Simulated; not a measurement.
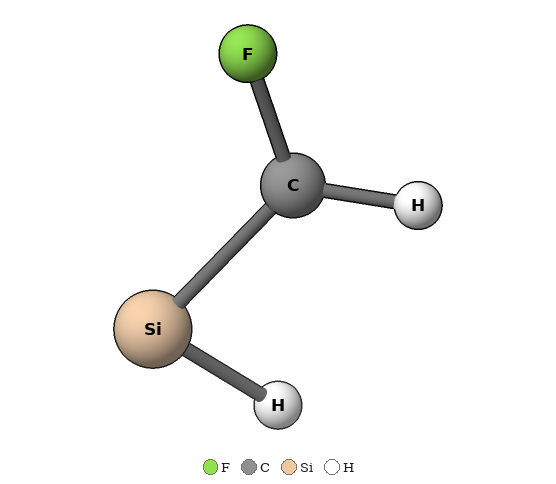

The species is neutral and a spin doublet. The geometry was computed by an optimisation with PBE0-D4/def2-TZVP. No frequency run is at hand to confirm it as a minimum. Method: UHF-CCSD(T), frozen core/def2-TZVPP.

Predict the main results.

The species is CH₂FSi (`[H]/[Si]=C/F`).
- ⟨S²⟩ of the determinant: 1.059
- T1 diagnostic: 0.044

The determinant isn't a pure spin state (⟨S²⟩ up to 1.06).

Time and hardware: the CCSD(T)/def2-TZVPP run behind this (5 atoms in its input) needed 63 s of wall time on 2 threads of Arm Neoverse N1. The host was shared, and the program was a development build.
